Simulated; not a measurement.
**C2H10Ge2Se (SMILES [CH3][GeH]([CH3])[Se][GeH3]): density, localisation and related maps**

```xyz
15

C    -1.0163    1.3892   -0.2229
Ge   -0.3385   -0.2914    0.4816
C    -1.8318   -1.3714    1.0992
Se    0.8123   -1.4584   -1.2107
Ge    2.5908    0.0836   -1.1136
H    -1.6015    1.9087    0.5632
H    -0.1674    2.0305   -0.5353
H    -1.6686    1.1860   -1.0967
H     0.6163   -0.0109    1.6697
H    -2.5176   -1.5717    0.2506
H    -1.4506   -2.3320    1.5023
H    -2.3776   -0.8254    1.8957
H     3.0925    0.2050    0.3481
H     3.7493   -0.4106   -2.0169
H     2.1087    1.4687   -1.6143
```

Computed with SCF PBE0, Gaussian basis.

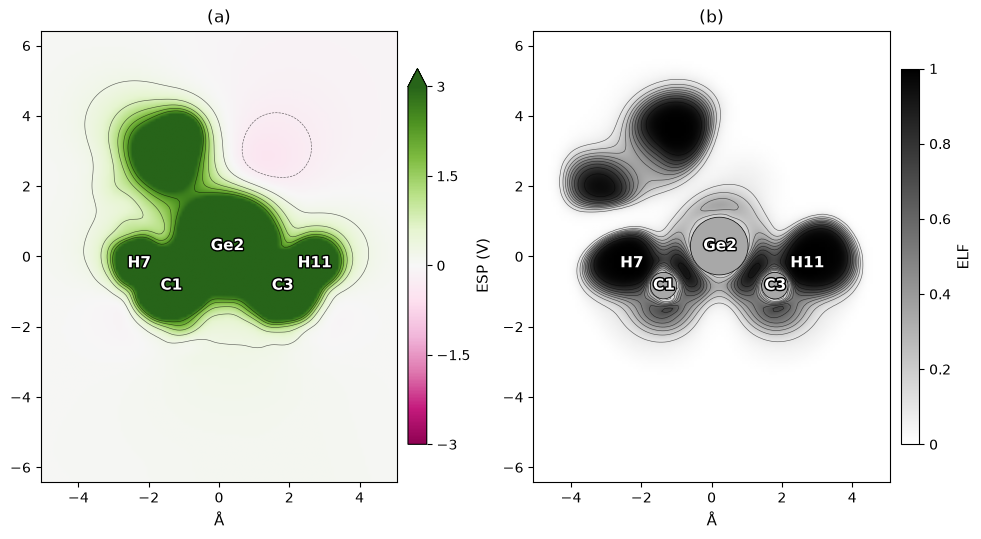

Figure 1. (a) molecular electrostatic potential; (b) ELF on the plane of atoms C1, Ge2 and C3. Grey discs cover the atomic cores in the ELF map.

**Read the bonding off the picture.**

The plane passes through C, Ge and H nuclei. C–Ge (1.94 Å): the ELF peaks at about 0.90 in the valence shell of C, 0.7 Å from its nucleus, and is about 0.70 at the midpoint. C–H (1.11 Å): the ELF climbs to about 1 towards the hydrogen, as it does in any bond to H; a covalent bond by its length. In this plane, outside the dense part of the molecule, the potential is most negative (−0.5 V) near Se4, which lies off the plane.

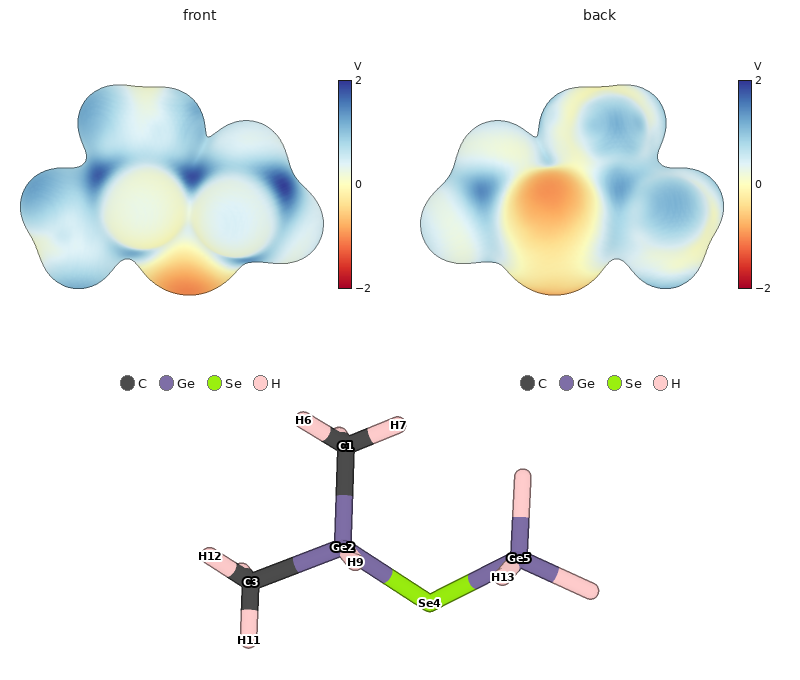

Figure 2. The electrostatic potential painted on the density surface at 0.004 e/bohr³, seen from the front and from behind; the colour scale runs from red (negative) to blue (positive). The bare structure is drawn below in the same view.

**Describe the electrostatic potential map.**

The most negative region (about −1.0 V) lies over Se4, the most positive (about +1.8 V) over Ge2 and Ge5.

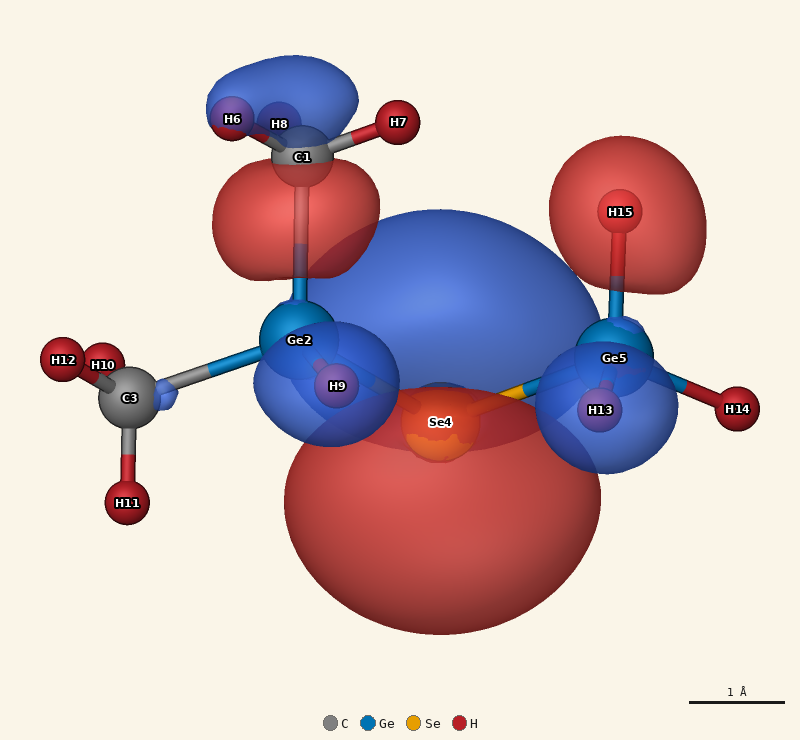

Figure 3. The HOMO at ±0.06 Å⁻³ᐟ² (blue and red are the two phases), seen across its widest extent.

**What is the character of this orbital?**

By Hirshfeld shares it lies mainly on Se4 (about 75 %) and Ge5 (about 5 %); largely a lone pair of Se4. Its energy is −6.59 eV.

Run time: the run behind this (15 atoms in its input) took 13 s of wall time on one thread of Intel Xeon Platinum 8375C (Ice Lake). The host was shared, so the time is rough. The program was a development build.
